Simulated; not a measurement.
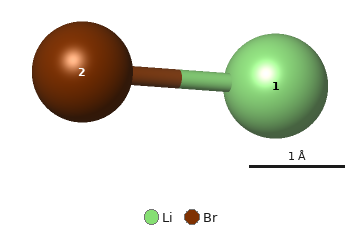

**Figure 1.** The structure as given in the input (ball-and-stick view, seen at a tilt; atoms are numbered from 1 in the order of the input). Sticks mark near contacts. Bond lengths as drawn: Br–Li 2.22 Å.

# Single-point calculation, with input and output: LiBr

The run: single-point calculation of LiBr. Method and program: wB97X/aug-cc-pVDZ, RKS.

**Input file**
```yaml
basis:
  gaussian:
    orbitals: aug-cc-pVDZ
    ghost_atoms: [{symbol: Cl, position_ang: [-0.406150, -1.292930, 0.057840]}, {symbol: H, position_ang: [-0.832030, -2.437010, 0.378970]}]
crystal:
  periodic: [false, false, false]
  atoms:
    - {symbol: Li, position_ang: [0.258900, 0.819600, -0.108340]}
    - {symbol: Br, position_ang: [0.979270, 2.910340, -0.328470]}
hamiltonian:
  xc: {name: wB97X}
```

Run on 1 thread of Intel Xeon @ 2.70GHz, 189 GiB of memory available, shared host.

Command:
```bash
dft run input.yaml --threads 1 --pin off --max-ram 2610MiB --events-out events.jsonl --progress --plain --runs-dir runs
```

**The program's output**
```
Functional definition: wB97X
  name "wB97X"
  parameter omega = 0.3/bohr
  parameter cx = 0.157706
  parameter cx1 = 0.726479
  parameter cx2 = 1.04760
  parameter cx3 = -5.70635
  parameter cx4 = 13.2794
  parameter css1 = -4.33879
  parameter css2 = 18.2308
  parameter css3 = -31.7430
  parameter css4 = 17.2901
  parameter cos1 = 2.37031
  parameter cos2 = -11.3995
  parameter cos3 = 6.58405
  parameter cos4 = -3.78132
  exchange = spin_sum(e_x_unif_sr(omega)*poly(b97_u_x, 1 - cx, cx1, cx2, cx3, cx4)) + cx*exact_x_sr(omega)
      + exact_x_lr(omega)
  correlation = spin_sum(e_c_pw_same_spin*poly(b97_u_same, 1, css1, css2, css3, css4))
      + integral(e_c_pw_opposite_spin*poly(b97_u_opposite, 1, cos1, cos2, cos3, cos4))
898 factors; their error is unknown
274 factors; integrals over basis functions are off by at most 4.0e-5 eV
mean field evaluation 1: about -70252.2932 eV, gradient 1.4e1 eV
mean field evaluation 2: about -70252.8747 eV, gradient 9.4e0 eV
mean field evaluation 4: about -70253.0545 eV, gradient 1.7e-1 eV
mean field evaluation 8: about -70253.1744 eV, gradient 1.0e-2 eV
mean field -70253.17441441 eV, -2581.7565404176 hartree, gradient 8.1e-5 eV, S^2 0.000000; 0 other end points of the search recorded, 0 dependent functions left out
reference -70253.17436702 eV, -2581.7565386760 hartree; 19, 19 occupied and 76, 76 virtual orbitals, 898 factors
Total energy: -70253.17436702 eV, -2581.7565386760 hartree
```

**Key numbers**

| quantity | value |
| --- | --- |
| outcome | converged |
| total energy | −2581.756539 hartree |
| basis functions | 95 |
| SCF solution under orbital rotations | stable |
| wall time | 5.7 s |
| peak memory | 0.25 GiB |
